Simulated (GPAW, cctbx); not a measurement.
# GaP: does the functional change the density? PBE, LDA, RPBE and r²SCAN

GaP in the cubic space group F4̄3m, with a = 5.541 Å. The same cell was run with PBE, LDA, RPBE and r²SCAN in GPAW, and the bars show how far three structure factors of the conventional cell lie from those by PBE. The geometry is the one relaxed with PBE. Core electrons are frozen as in free atoms, for r²SCAN as in those by PBE.

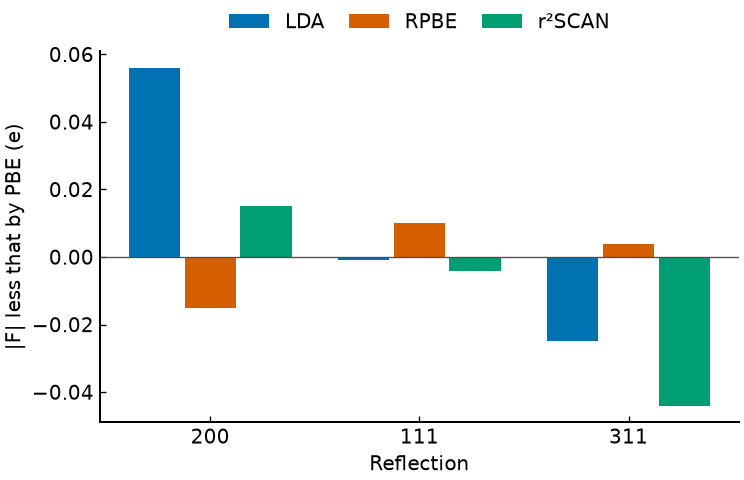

| functional | F(200) (e) | F(111) (e) | F(311) (e) |
| --- | --- | --- | --- |
| PBE | 58.768 | 116.136 | 91.860 |
| LDA | 58.824 | 116.135 | 91.835 |
| RPBE | 58.753 | 116.146 | 91.864 |
| r²SCAN | 58.783 | 116.132 | 91.816 |

The largest difference is 0.056 e, by LDA on 200. For comparison, bonding itself changes |F| of 200 by −0.470 e with PBE, so the choice of functional is a small correction to it.

Unless a measurement is named, the values are calculated.

Measured cost of the runs behind these results (GaP), on shared hosts:

| program | run | level | atoms | k-mesh | cutoff | hardware | runs | wall time |
| --- | --- | --- | --- | --- | --- | --- | --- | --- |
| GPAW | SCF and density | PBE | 2 | 6×6×6 | 450 eV | 4 MPI ranks of Intel Xeon Platinum 8488C (Sapphire Rapids) | 1 | 4.3 s |
| cctbx | structure factors | – | – | – | – | 1 thread of Intel Xeon Platinum 8488C (Sapphire Rapids) | 1 | 0.25 s |
| GPAW | SCF and density | LDA | 2 | 6×6×6 | 450 eV | 4 MPI ranks of Intel Xeon Platinum 8488C (Sapphire Rapids) | 1 | 4.2 s |
| GPAW | SCF and density | RPBE | 2 | 6×6×6 | 450 eV | 4 MPI ranks of Arm Neoverse V2 | 1 | 3.1 s |
| cctbx | structure factors | – | – | – | – | 1 thread of Arm Neoverse V2 | 2 | 0.23 to 0.24 s each |
| GPAW | SCF and density | r2SCAN | 2 | 6×6×6 | 450 eV | 4 MPI ranks of Arm Neoverse V2 | 1 | 4.3 s |

Each time is that of one step. Some steps read the files of earlier runs, which need not all be listed here.
